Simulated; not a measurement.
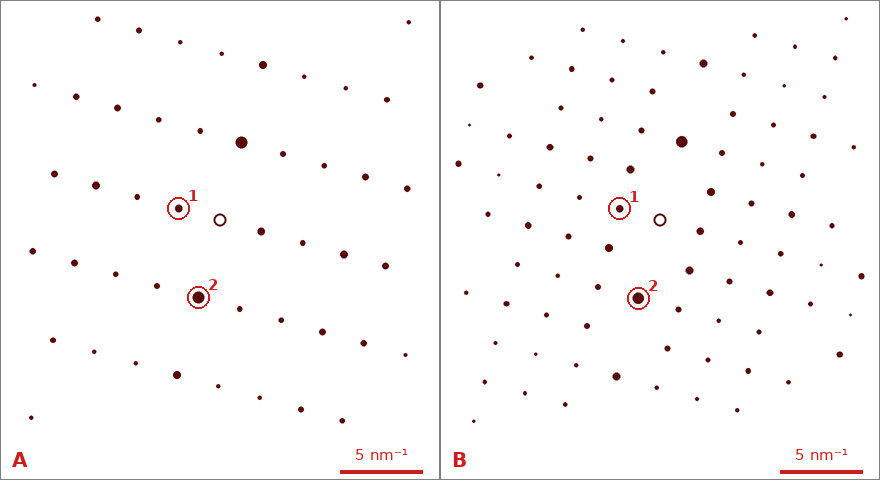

Kinematic electron diffraction patterns (120 kV, B = 0.5 Å², same scale) along [110] of the run's own cell, for the start and the end of one relaxation of Zn2As with DFT PBE, scalar-relativistic, plane waves, PAW. k mesh 8×8×10. The start is a generated model structure, and the relaxation ends in the nearest stationary point of its symmetry, not necessarily the ground state. Spot 1 is -1 1 0 and spot 2 is 0 0 2 in both.

Start structure:

```yaml
crystal:
  lattice:
    - [5.30962, 0.00000, 0.00000]
    - [0.00000, 5.73331, 0.00000]
    - [0.00000, 0.00000, 4.01124]
  atoms:
    - { symbol: Zn, position: [0.21525, 0.40526, 0.00000] }
    - { symbol: Zn, position: [0.78475, 0.59474, 0.00000] }
    - { symbol: Zn, position: [0.71525, 0.09474, 0.50000] }
    - { symbol: Zn, position: [0.28475, 0.90526, 0.50000] }
    - { symbol: As, position: [0.00000, 0.00000, 0.00000] }
    - { symbol: As, position: [0.50000, 0.50000, 0.50000] }
```

> Which pattern belongs to the start structure, and which to the relaxed one?

B is the start: its cell gives d(1) = 3.896 Å, d(2) = 2.006 Å and an angle of 90.0°. A is the relaxed structure, with d(1) = 3.795 Å (-2.6 %), d(2) = 2.028 Å (+1.1 %) and 90.0°.

> Name reflections whose intensity changes strongly on relaxation.

1 -1 -1, 3 -3 -1, 2 -2 1 fade out of sight; 4 -4 0 goes from 0.022 to 11 % of the strongest spot; 3 -3 0 goes from 2.7 to 19 % of the strongest spot; 3 -3 2 goes from 1.7 to 12 % of the strongest spot. The relaxed structure has a primitive cell 2 times smaller, so superlattice reflections of the start become extinct.

> What did the relaxation do to the structure and the energy?

The volume changed by -3.5 % to 19.64 Å³ an atom; with the mean shift removed, the atoms moved by up to 0.48 Å relative to the cell; the space group went from Pnnm (No. 58) to Immm (No. 71); the free energy fell by 12 meV an atom. Relaxed cell: a = 5.750 Å, b = 5.051 Å, c = 4.057 Å, α = 90.00°, β = 90.00°, γ = 90.00°.

Run time: the PBE cell relaxation behind this (6 atoms in its input) needed 8 min (wall time) on one thread of Arm Neoverse V2, with a peak memory of 0.82 GiB. The command was `dft run input.yaml --threads 1 --pin off --max-ram 2560MiB --backend cpu --events-out ev --progress --plain --runs-dir out`. The host was shared, and the program was a development build.
